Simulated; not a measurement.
# Electron transmission: BN in line between two Na chains

The transmission of BN in line between two Na chains, at zero bias (PBE). The grey steps count the channels that the perfect lead has open at each energy, the most that could pass. Where they leave the plot they lie above its upper end. Both spins are treated alike.

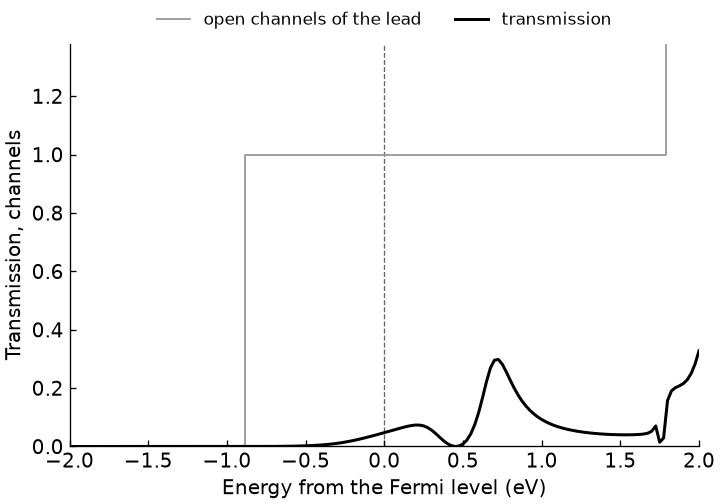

At the Fermi level the lead offers one channel for each spin, of which 0.0474 gets through. That makes a conductance of 0.0474 G₀ (G₀ = 2e²/h). The leads are straight, evenly spaced chains, which a free chain of such atoms needn't be. Between the leads the chain isn't straight: an atom stands 2.5 Å off the axis.

Values given without a source come from calculations.

Cost of the run (SCF and transmission, PBE, Na14BN, 16 atoms, k-mesh 1×1×2, cutoff 420 eV): 94 s of wall time on 4 threads of Arm Neoverse V1, shared host.
